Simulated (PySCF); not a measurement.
## NMR shielding calculation, with input and output: C₂H₇B

C₂H₇B, computed with GIAO B97-D/pcSseg-2 NMR shielding, non-relativistic, gas phase (PySCF 2.14.0).

The geometry comes from this level: PBE0-D3(BJ)/def2-SVP. Figures and captions count atoms from 1; the log counts them from 0 in places.

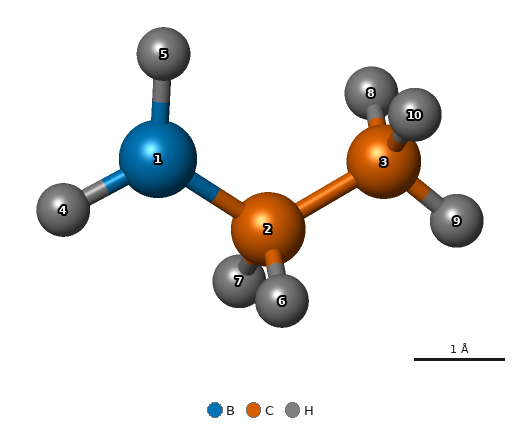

Figure 1. The structure as given in the input (ball-and-stick view, seen at a tilt; atoms are numbered from 1 in the order of the input). Bond lengths as drawn: B–C 1.56 Å, B–H 1.21 Å, C–C 1.52 Å and C–H 1.10 to 1.11 Å.

### Input file
```
{"job": {"kind": "nmr", "xc": "B97-D", "basis": "pcSseg-2", "pop": false}, "charge": 0, "multiplicity": 1}
B      1.375794     0.500335     0.143372
C      0.133505    -0.414318    -0.061493
C     -1.166692    -0.049529     0.642583
H      2.439198     0.182609    -0.343942
H      1.316764     1.544403     0.758200
H     -0.003392    -0.443778    -1.164548
H      0.440747    -1.455871     0.158888
H     -1.044450    -0.062374     1.736872
H     -1.987175    -0.741526     0.395679
H     -1.496978     0.964980     0.369864
```

The first line tells a small driver script what to run in PySCF; the rest is the geometry in Å.

Launched with:
```bash
OMP_NUM_THREADS=1 python <driver script> task.json out
```

### Output
```
coarse grid: 7600 points
cycle   1  E = -105.1485930446  dE = -1.287e-01  |g| = 4.633e-01  |ddm| = 1.866e+00
cycle   2  E = -105.0738146495  dE =  7.478e-02  |g| = 6.966e-01  |ddm| = 8.321e-01
cycle   3  E = -105.2087519676  dE = -1.349e-01  |g| = 5.092e-02  |ddm| = 5.336e-01
cycle   4  E = -105.2094344739  dE = -6.825e-04  |g| = 1.331e-02  |ddm| = 4.841e-02
cycle   5  E = -105.2094820551  dE = -4.758e-05  |g| = 5.433e-03  |ddm| = 1.518e-02
cycle   6  E = -105.2094906301  dE = -8.575e-06  |g| = 7.039e-04  |ddm| = 4.718e-03
final grid: 71232 points
cycle   7  E = -105.2115405042  dE = -9.800e-05  |g| = 3.986e-03  |ddm| = 4.994e-02
cycle   8  E = -105.2115365518  dE =  3.952e-06  |g| = 5.459e-03  |ddm| = 5.864e-03
cycle   9  E = -105.2115443754  dE = -7.824e-06  |g| = 5.402e-04  |ddm| = 3.599e-03
cycle  10  E = -105.2115444458  dE = -7.043e-08  |g| = 2.120e-04  |ddm| = 5.680e-04
cycle  11  E = -105.2115444597  dE = -1.385e-08  |g| = 3.973e-05  |ddm| = 2.169e-04
cycle  12  E = -105.2115444602  dE = -5.783e-10  |g| = 6.404e-06  |ddm| = 5.012e-05
```

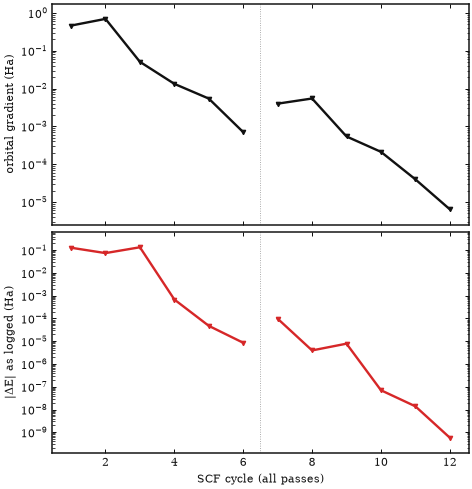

Figure 2. Convergence of the self-consistent field: orbital gradient and size of the energy change against the SCF cycle. The dotted line marks the change from a coarse to the final integration grid. The first 6 cycles use a coarse grid, the final grid takes over at cycle 7, and the field converges after 12 cycles in all.

```
converged SCF energy = -105.2115444602

GIAO shielding tensors (ppm)
atom      isotropic    diamagn.    paramagn.     s11        s22        s33       span
  0 B        8.795     192.348    -183.553    -68.000    -20.455    114.841    182.841
  1 C      148.442     243.720     -95.277    113.859    157.678    173.790     59.931
  2 C      164.267     239.969     -75.701    150.097    163.452    179.252     29.155
  3 H       23.939      29.547      -5.608     17.252     26.994     27.572     10.320
  4 H       23.922      29.880      -5.957     16.500     27.582     27.685     11.186
  5 H       29.843      30.114      -0.272     25.009     29.354     35.165     10.156
  6 H       29.315      29.730      -0.416     24.826     28.729     34.390      9.564
  7 H       30.140      29.311       0.829     27.112     27.952     35.356      8.244
  8 H       30.222      28.807       1.415     25.862     28.798     36.005     10.143
  9 H       30.087      29.714       0.373     27.088     27.896     35.277      8.188
```

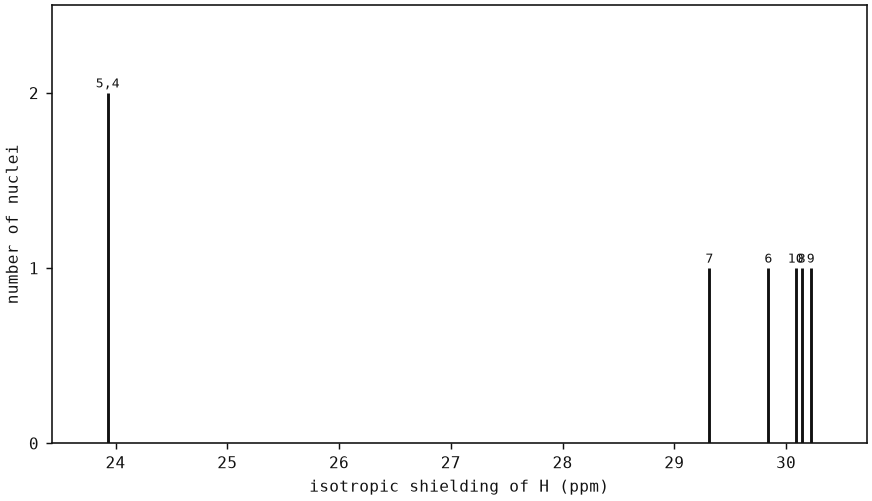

Figure 3. Isotropic shieldings of the hydrogen nuclei in this fixed geometry, labelled by atom number; shielding grows to the right, so chemical shift grows to the left. The least shielded is H5 (23.9 ppm), the most shielded H9 (30.2 ppm).

### Results in brief

- outcome: converged
- total energy: −105.211544 hartree
- HOMO: −7.43 eV
- LUMO: −2.10 eV
- dipole moment: 0.74 D
- isotropic shielding, B: 8.8 ppm
- isotropic shielding, C: 148.4 to 164.3 ppm
- isotropic shielding, H: 23.9 to 30.2 ppm
- hardware: 1 CPU thread, shared host
- wall time: 26 s
- peak memory: 0.71 GiB

Hardware used: one thread of Arm Neoverse V1. The machine was shared with other jobs.
